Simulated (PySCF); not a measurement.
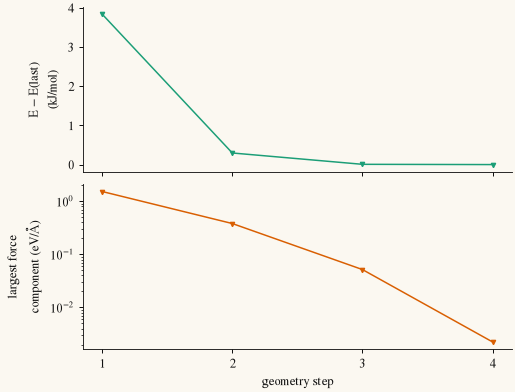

History of a geometry optimisation. The start has point group C2v, which is kept. A held symmetry can leave a saddle point.

System: RhO2- molecule (charge −1).
Method: RKS-based B3LYP, Rh def2-SVPD with ECP28, O def2-SVPD; non-relativistic Hamiltonian with scalar-relativistic core potentials; density fitting (PySCF).

### How did the optimisation end?

The optimisation met its thresholds at geometry 4, counting the start as the first. The energy fell by about 3.8 kJ/mol from the first step to the last. The largest force component goes from about 1.5 eV/Å at the start to 2.2 × 10⁻³ eV/Å at the end.

Time and hardware: the PySCF run behind this (3 atoms in its input) took 7.5 s on 2 threads (processor not recorded).
